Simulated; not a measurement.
## Run report: AlN, geometry relaxation (part 1 of 2)

AlN (Fm-3m, 2 atoms in the cell), computed with DFT, PBE, PAW with the program's default frozen-core files, scalar-relativistic, no spin polarisation.

The structure was built on a prototype by a generator; it need not be a known phase. It belongs to a series of runs on one base structure; here: cell relaxed at zero pressure. Figures and captions count atoms from 1; the log counts them from 0 in places.

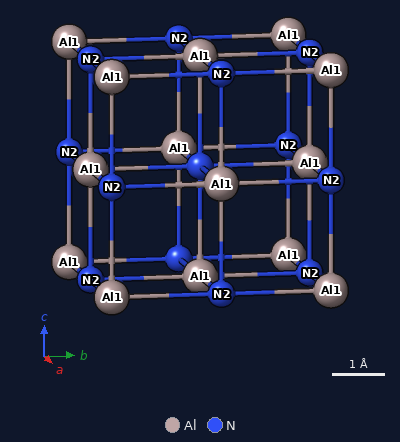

The input geometry (ball-and-stick view of the cell 4 times as large as that of the calculation, set on its symmetry axes, seen slightly off an axis; atoms are numbered from 1 in the order of the input). Near neighbours in the crystal (not all of them lie inside the picture): Al has 6 N at 2.15 Å; N has 6 Al at 2.15 Å.

### Input file
```yaml
crystal:
  lattice:
    - [0.0, 2.15443469, 2.15443469]
    - [2.15443469, 0.0, 2.15443469]
    - [2.15443469, 2.15443469, 0.0]
  atoms:
    - { symbol: Al, position: [0.0, 0.0, 0.0] }
    - { symbol: "N", position: [0.5, 0.5, 0.5] }
kpoints:
  mp_grid: { grid: [16, 16, 16] }
scf:
  occupations: { method: fermi_dirac, width: 0.1 }
hamiltonian:
  xc: pbe
  pseudopotentials: { kind: paw }
output:
  forces: true
  stress: true
relax:
  f_tol: 0.005
  max_steps: 40
  cell: {}
```

Run as:
```bash
dft run input.yaml --threads 1 --pin off --max-ram 3584MiB --backend cpu --events-out ev --progress --plain --runs-dir out
```

### The program's output
```
Engine: dft, x86_64-unknown-linux-gnu
Pseudopotentials: kind: paw
Pseudopotential: Al, paw, valence charge 3, recommended cutoff 420 eV (normal), Al.paw
Pseudopotential: N, paw, valence charge 5, recommended cutoff 420 eV (normal), N.paw
Functional definition: PBE
  parameter kappa = 0.804
  parameter beta = 0.06672455060314922
  exchange = pbe_x(kappa = kappa, mu = beta*pi^2/3)
  correlation = pbe_c(beta = beta)
Crystal: 2 atoms, lattice volume = 20.000 Å³
Basis set: ecut = 420 eV, 387 PW (Γ), exchange–correlation on 48×48×48 points (8 copies of the dense FFT grid, shifted against one another)
Bands: 8, of which v1, the nominal top of the filled ones, is band 4 counted from 1 (3 counted from 0)
Symmetry: 48 space group operations
Space group: Fm-3m (ITA 225), of the structure as read, at distance tolerance 2.7e-5 Å
k-points: 145 of 4096
Non-local potential: Al, projectors of the file, l = 0: 2, l = 1: 2, l = 2: 1
Non-local potential: N, projectors of the file, l = 0: 2, l = 1: 2, l = 2: 1
PAW form: soft (Blöchl's): semilocal exchange-correlation on the pseudo side does not see the compensation charge
PAW one-centre angular grid: Al, 110 points (default); XC on 64 Gauss nodes
PAW one-centre angular grid: N, 110 points (default); XC on 64 Gauss nodes
Initial density: superposition of atomic densities (neutral atoms: chi_scale 0, normalization atom), corrected by the library's trained network
Initial wavefunctions: pseudopotential atomic-orbital guess
Functional: x = pbe(κ = 0.804, μ = 0.2195149727645171), c = pbe(β = 0.06672455060314922)
SCF iter   1: F=—  HF=-923.573104 eV  |F-HF|=—  |Δ(HF+E_count)|=         —  Δρ=9.69e-4  dr2=4.84e-5  ethr=1.77e-3  ⟨swp⟩=4.6  Hψ=7847  notcnv=0
preconditioner: auto → none  [insulator: Δε(μ)=2.932 eV  Ē_g=14.607 eV  σ=0.100 eV  W_gap=1.00  n_scr=0 (ndim 8)  ℏωp=23.5 eV  f_vac=0.000  D(μ)=0.00/eV (n_scr^D=0)  ε∞_Penn≈3.6]
SCF iter   2: F=—  HF=-923.573101 eV  |F-HF|=—  |Δ(HF+E_count)|=   3.03e-6  Δρ=4.84e-4  dr2=1.72e-5  ethr=6.05e-7  ⟨swp⟩=2.0  Hψ=2859  notcnv=0
SCF iter   3: F=—  HF=-923.573142 eV  |F-HF|=—  |Δ(HF+E_count)|=   4.09e-5  Δρ=1.24e-4  dr2=1.37e-6  ethr=2.15e-7  ⟨swp⟩=2.0  Hψ=1627  notcnv=0
SCF iter   4: F=—  HF=-923.573143 eV  |F-HF|=—  |Δ(HF+E_count)|=   7.97e-7  Δρ=3.15e-5  dr2=1.51e-7  ethr=1.72e-8  ⟨swp⟩=1.9  Hψ=1560  notcnv=0
iter 5 did not close the SCF: its close was put off for the readings that it lacked (scf_convergence_deferred on its scf_iter line)
SCF iter   5: F=-923.573143 eV  HF=-923.573143 eV  |F-HF|=1.06e-9  |Δ(HF+E_count)|=   3.95e-8  Δρ=3.51e-6  dr2=1.79e-9  ethr=1.89e-9  ⟨swp⟩=2.3  Hψ=1608  notcnv=0
SCF iter   6: F=-923.573143 eV  HF=-923.573143 eV  |F-HF|=1.21e-11  |Δ(HF+E_count)|=  2.21e-10  Δρ=3.00e-7  dr2=1.73e-11  ethr=2.24e-11  ⟨swp⟩=1.7  Hψ=3471  notcnv=0
SCF 1 converged in 6 iterations: F = -923.573143 eV  dr2 = 1.73e-11
  greatest PAW one-centre occupation: 0.781 electrons in one spin orbital (limit 2), on the N atom at site 1 (counted from 0), in its partial waves of l = 0
relax step   1: F+E_penalty+E_count = -923.57314292 eV  Δ(F+E_penalty+E_count) = +0.000e0 eV  max|allowed force component| = 5.489e-30 eV/Å  Δτ_max = 0.0000 Å  P = -30.337 GPa  Ω = 20.000 Å³  (6 SCF iters, dr2 threshold 1.00e-7 eV, accepted)
Crystal: 2 atoms, lattice volume = 18.053 Å³
Basis set: ecut = 420 eV, 339 PW (Γ), exchange–correlation on 48×48×48 points (8 copies of the dense FFT grid, shifted against one another)
Initial density: handed on by an earlier stage of this run
Initial wavefunctions: those handed on with the density
iter 1 solved again at ethr=8.26e-4 eV; its pass at ethr=3.10e-3 eV (dr2=6.61e-2 eV) is discarded
SCF iter   1: F=—  HF=-923.882336 eV  |F-HF|=—  |Δ(HF+E_count)|=         —  Δρ=1.85e-2  dr2=6.68e-2  ethr=8.26e-4  ⟨swp⟩=1.0  Hψ=9711  notcnv=0
preconditioner: auto → none  [insulator: Δε(μ)=4.062 eV  Ē_g=15.851 eV  σ=0.100 eV  W_gap=1.00  n_scr=0 (ndim 8)  ℏωp=24.7 eV  f_vac=0.000  D(μ)=0.00/eV (n_scr^D=0)  ε∞_Penn≈3.4]
SCF iter   2: F=—  HF=-923.863934 eV  |F-HF|=—  |Δ(HF+E_count)|=   1.84e-2  Δρ=8.15e-3  dr2=7.87e-3  ethr=8.26e-4  ⟨swp⟩=2.2  Hψ=2225  notcnv=0
SCF iter   3: F=—  HF=-923.861389 eV  |F-HF|=—  |Δ(HF+E_count)|=   2.55e-3  Δρ=1.85e-3  dr2=3.41e-4  ethr=9.84e-5  ⟨swp⟩=2.5  Hψ=1846  notcnv=0
SCF iter   4: F=—  HF=-923.861237 eV  |F-HF|=—  |Δ(HF+E_count)|=   1.52e-4  Δρ=1.37e-4  dr2=1.46e-6  ethr=4.27e-6  ⟨swp⟩=2.1  Hψ=1752  notcnv=0
SCF iter   5: F=—  HF=-923.861244 eV  |F-HF|=—  |Δ(HF+E_count)|=   7.42e-6  Δρ=1.45e-5  dr2=1.66e-8  ethr=2.50e-9  ⟨swp⟩=4.0  Hψ=3431  notcnv=0
SCF iter   6: F=-923.861244 eV  HF=-923.861244 eV  |F-HF|=2.48e-11  |Δ(HF+E_count)|=   1.39e-8  Δρ=5.54e-7  dr2=5.60e-11  ethr=2.08e-10  ⟨swp⟩=1.2  Hψ=3612  notcnv=0
SCF 2 converged in 6 iterations: F = -923.861244 eV  dr2 = 5.60e-11
  greatest PAW one-centre occupation: 0.782 electrons in one spin orbital (limit 2), on the N atom at site 1 (counted from 0), in its partial waves of l = 0
relax step   2: F+E_penalty+E_count = -923.86124405 eV  Δ(F+E_penalty+E_count) = -2.881e-1 eV  max|allowed force component| = 2.810e-30 eV/Å  Δτ_max = 0.0000 Å  P = -14.586 GPa  Ω = 18.053 Å³  energy of the carried Pulay correction = +6.058e-3 eV  (6 SCF iters, dr2 threshold 2.00e-7 eV, accepted)
Crystal: 2 atoms, lattice volume = 16.563 Å³
Basis set: ecut = 420 eV, 331 PW (Γ), exchange–correlation on 48×48×48 points (8 copies of the dense FFT grid, shifted against one another)
iter 1 solved again at ethr=6.50e-4 eV; its pass at ethr=3.10e-3 eV (dr2=5.20e-2 eV) is discarded
SCF iter   1: F=—  HF=-923.934298 eV  |F-HF|=—  |Δ(HF+E_count)|=         —  Δρ=1.76e-2  dr2=5.28e-2  ethr=6.50e-4  ⟨swp⟩=1.0  Hψ=9727  notcnv=0
preconditioner: auto → none  [insulator: Δε(μ)=4.842 eV  Ē_g=16.876 eV  σ=0.100 eV  W_gap=1.00  n_scr=0 (ndim 8)  ℏωp=25.8 eV  f_vac=0.000  D(μ)=0.00/eV (n_scr^D=0)  ε∞_Penn≈3.3]
SCF iter   2: F=—  HF=-923.918279 eV  |F-HF|=—  |Δ(HF+E_count)|=   1.60e-2  Δρ=6.59e-3  dr2=4.26e-3  ethr=6.50e-4  ⟨swp⟩=2.2  Hψ=2223  notcnv=0
SCF iter   3: F=—  HF=-923.916724 eV  |F-HF|=—  |Δ(HF+E_count)|=   1.56e-3  Δρ=1.66e-3  dr2=2.40e-4  ethr=5.32e-5  ⟨swp⟩=2.5  Hψ=1667  notcnv=0
SCF iter   4: F=—  HF=-923.916569 eV  |F-HF|=—  |Δ(HF+E_count)|=   1.55e-4  Δρ=1.26e-4  dr2=1.10e-6  ethr=3.00e-6  ⟨swp⟩=2.2  Hψ=1757  notcnv=0
SCF iter   5: F=—  HF=-923.916572 eV  |F-HF|=—  |Δ(HF+E_count)|=   2.41e-6  Δρ=1.26e-5  dr2=1.05e-8  ethr=2.50e-9  ⟨swp⟩=4.0  Hψ=3433  notcnv=0
SCF iter   6: F=-923.916572 eV  HF=-923.916572 eV  |F-HF|=1.06e-11  |Δ(HF+E_count)|=   1.06e-8  Δρ=4.53e-7  dr2=3.17e-11  ethr=1.31e-10  ⟨swp⟩=1.2  Hψ=3610  notcnv=0
SCF 3 converged in 6 iterations: F = -923.916572 eV  dr2 = 3.17e-11
  greatest PAW one-centre occupation: 0.785 electrons in one spin orbital (limit 2), on the N atom at site 1 (counted from 0), in its partial waves of l = 0
relax step   3: F+E_penalty+E_count = -923.91657186 eV  Δ(F+E_penalty+E_count) = -5.533e-2 eV  max|allowed force component| = 1.676e-30 eV/Å  Δτ_max = 0.0000 Å  P = +5.210 GPa  Ω = 16.563 Å³  energy of the carried Pulay correction = +1.113e-2 eV  (6 SCF iters, dr2 threshold 2.00e-7 eV, accepted)
Crystal: 2 atoms, lattice volume = 16.930 Å³
iter 1 solved again at ethr=5.08e-5 eV; its pass at ethr=3.10e-3 eV (dr2=4.07e-3 eV) is discarded
SCF iter   1: F=—  HF=-923.921898 eV  |F-HF|=—  |Δ(HF+E_count)|=         —  Δρ=4.78e-3  dr2=4.05e-3  ethr=5.08e-5  ⟨swp⟩=1.0  Hψ=9097  notcnv=0
preconditioner: auto → none  [insulator: Δε(μ)=4.332 eV  Ē_g=16.503 eV  σ=0.100 eV  W_gap=1.00  n_scr=0 (ndim 8)  ℏωp=25.5 eV  f_vac=0.000  D(μ)=0.00/eV (n_scr^D=0)  ε∞_Penn≈3.4]
SCF iter   2: F=—  HF=-923.920702 eV  |F-HF|=—  |Δ(HF+E_count)|=   1.20e-3  Δρ=1.84e-3  dr2=3.47e-4  ethr=5.06e-5  ⟨swp⟩=2.2  Hψ=1651  notcnv=0
SCF iter   3: F=—  HF=-923.920577 eV  |F-HF|=—  |Δ(HF+E_count)|=   1.25e-4  Δρ=4.47e-4  dr2=1.81e-5  ethr=4.33e-6  ⟨swp⟩=2.6  Hψ=1678  notcnv=0
SCF iter   4: F=—  HF=-923.920567 eV  |F-HF|=—  |Δ(HF+E_count)|=   9.45e-6  Δρ=3.44e-5  dr2=8.74e-8  ethr=2.50e-9  ⟨swp⟩=2.7  Hψ=4254  notcnv=0
SCF iter   5: F=-923.920567 eV  HF=-923.920567 eV  |F-HF|=6.11e-10  |Δ(HF+E_count)|=   4.38e-8  Δρ=3.53e-6  dr2=8.97e-10  ethr=1.09e-9  ⟨swp⟩=2.0  Hψ=3762  notcnv=0
SCF 4 converged in 5 iterations: F = -923.920567 eV  dr2 = 8.97e-10
  greatest PAW one-centre occupation: 0.784 electrons in one spin orbital (limit 2), on the N atom at site 1 (counted from 0), in its partial waves of l = 0
relax step   4: F+E_penalty+E_count = -923.92056714 eV  Δ(F+E_penalty+E_count) = -3.995e-3 eV  max|allowed force component| = 2.235e-30 eV/Å  Δτ_max = 0.0000 Å  P = -0.502 GPa  Ω = 16.930 Å³  energy of the carried Pulay correction = +9.842e-3 eV  (5 SCF iters, dr2 threshold 2.00e-7 eV, accepted)
Crystal: 2 atoms, lattice volume = 16.897 Å³
iter 1 solved again at ethr=4.01e-7 eV; its pass at ethr=3.10e-3 eV (dr2=3.21e-5 eV) is discarded
SCF iter   1: F=—  HF=-923.920746 eV  |F-HF|=—  |Δ(HF+E_count)|=         —  Δρ=4.28e-4  dr2=3.23e-5  ethr=4.01e-7  ⟨swp⟩=1.0  Hψ=8577  notcnv=0
preconditioner: auto → none  [insulator: Δε(μ)=4.421 eV  Ē_g=16.552 eV  σ=0.100 eV  W_gap=1.00  n_scr=0 (ndim 8)  ℏωp=25.6 eV  f_vac=0.000  D(μ)=0.00/eV (n_scr^D=0)  ε∞_Penn≈3.4]
SCF iter   2: F=—  HF=-923.920739 eV  |F-HF|=—  |Δ(HF+E_count)|=   7.55e-6  Δρ=1.64e-4  dr2=2.77e-6  ethr=4.01e-7  ⟨swp⟩=2.2  Hψ=1650  notcnv=0
SCF iter   3: F=—  HF=-923.920738 eV  |F-HF|=—  |Δ(HF+E_count)|=   1.01e-6  Δρ=3.96e-5  dr2=1.40e-7  ethr=2.50e-9  ⟨swp⟩=2.5  Hψ=4139  notcnv=0
SCF iter   4: F=-923.920738 eV  HF=-923.920738 eV  |F-HF|=2.52e-10  |Δ(HF+E_count)|=   9.79e-8  Δρ=2.78e-6  dr2=5.73e-10  ethr=1.75e-9  ⟨swp⟩=3.1  Hψ=2913  notcnv=0
SCF 5 converged in 4 iterations: F = -923.920738 eV  dr2 = 5.73e-10
relax step   5: F+E_penalty+E_count = -923.92073773 eV  Δ(F+E_penalty+E_count) = -1.706e-4 eV  max|allowed force component| = 2.625e-30 eV/Å  Δτ_max = 0.0000 Å  P = -0.004 GPa  Ω = 16.897 Å³  energy of the carried Pulay correction = +9.960e-3 eV  (4 SCF iters, dr2 threshold 2.00e-7 eV, accepted)
Basis set: ecut = 420 eV, 331 PW (Γ), exchange–correlation on 40×40×40 points (8 copies of the dense FFT grid, shifted against one another)
Initial wavefunctions: pseudopotential atomic-orbital guess (no wavefunctions were taken with the density)
iter 1 solved again at ethr=6.62e-8 eV; its pass at ethr=3.10e-3 eV (dr2=5.29e-6 eV) is discarded
SCF iter   1: F=—  HF=-923.916672 eV  |F-HF|=—  |Δ(HF+E_count)|=         —  Δρ=5.68e-4  dr2=6.88e-6  ethr=6.62e-8  ⟨swp⟩=2.8  Hψ=11128  notcnv=0
preconditioner: auto → none  [insulator: Δε(μ)=4.415 eV  Ē_g=16.550 eV  σ=0.100 eV  W_gap=1.00  n_scr=0 (ndim 8)  ℏωp=25.6 eV  f_vac=0.000  D(μ)=0.00/eV (n_scr^D=0)  ε∞_Penn≈3.4]
SCF iter   2: F=—  HF=-923.916695 eV  |F-HF|=—  |Δ(HF+E_count)|=   2.27e-5  Δρ=2.77e-4  dr2=1.84e-6  ethr=6.62e-8  ⟨swp⟩=2.0  Hψ=1682  notcnv=0
SCF iter   3: F=—  HF=-923.916701 eV  |F-HF|=—  |Δ(HF+E_count)|=   6.33e-6  Δρ=9.22e-5  dr2=5.05e-7  ethr=2.30e-8  ⟨swp⟩=2.5  Hψ=1677  notcnv=0
SCF iter   4: F=—  HF=-923.916701 eV  |F-HF|=—  |Δ(HF+E_count)|=   4.37e-7  Δρ=8.57e-6  dr2=3.22e-9  ethr=6.31e-9  ⟨swp⟩=2.1  Hψ=1672  notcnv=0
SCF iter   5: F=—  HF=-923.916701 eV  |F-HF|=—  |Δ(HF+E_count)|=   5.05e-9  Δρ=5.65e-7  dr2=3.94e-11  ethr=4.03e-11  ⟨swp⟩=2.8  Hψ=1796  notcnv=0
SCF iter   6: F=-923.916701 eV  HF=-923.916701 eV  |F-HF|=5.68e-13  |Δ(HF+E_count)|=  7.39e-12  Δρ=8.73e-8  dr2=4.66e-13  ethr=1.00e-12  ⟨swp⟩=5.0  Hψ=3787  notcnv=0
SCF 6 converged in 6 iterations: F = -923.916701 eV  dr2 = 4.66e-13
```

Timing: the run behind this (2 atoms in its input) took 8 s of wall time on one thread of Intel Xeon Platinum 8488C (Sapphire Rapids), with a peak memory of 0.37 GiB. The host was shared, so the time is rough. The program was a development build.
